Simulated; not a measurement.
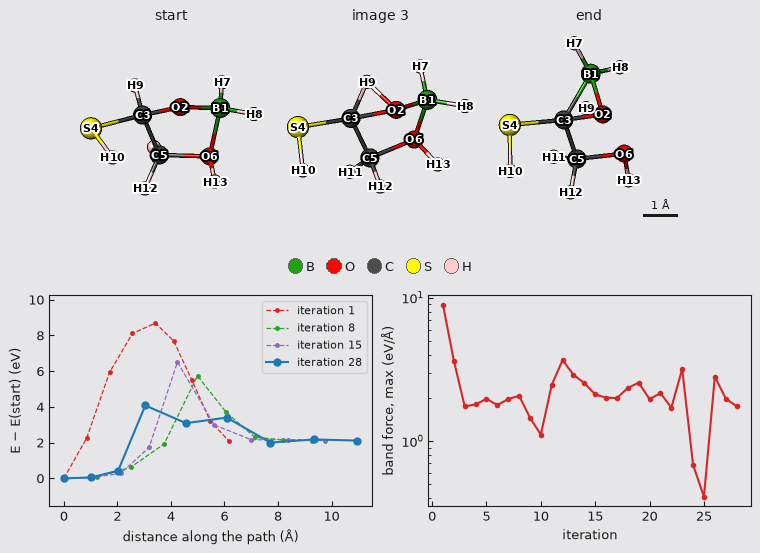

A nudged-elastic-band calculation for C$_{2}$H$_{7}$BO$_{2}$S. Images are numbered from 0 (start) to 8 (end). The plot follows the band through its iterations. The picture is a ball-and-stick view, seen from a free direction.

Method: UKS CAM-B3LYP-D4/STO-3G. Settings: 7 movable images; climbing image; force threshold 0.05 eV/Å; iteration limit 28; starting path through a guess of the saddle point.

**How did the profile develop, and is the result final?**

The result isn't final. The band hadn't converged when the run stopped after 28 iterations. The largest component of the band force went from 8.9 to 1.8 eV/Å. The barrier read from it is provisional: over the last two iterations the highest image moved from 4.15 eV to 4.08 eV. The first iteration put the highest image at 8.69 eV. Forward barrier 4.08 eV, backward barrier 1.97 eV, with image 3 at the top; the reaction energy is +2.12 eV. The profile has 3 maxima (images 3, 5, 7) with a dip at image 4, 6 (+3.09 eV, +2.00 eV), which on an unconverged band is provisional.

Limits of the set-up: STO-3G is a minimal basis, so the numbers are rough.

Time and hardware: the CAM-B3LYP-D4/STO-3G path search behind this (13 atoms in its input) lasted 16 min of wall time on one thread of Arm Neoverse V2. The command was `dft run input.yaml --threads 1 --pin off --max-ram 2048MiB --backend cpu --events-out ev --progress --plain --runs-dir out`. The host was shared with other jobs. The program was a development build.
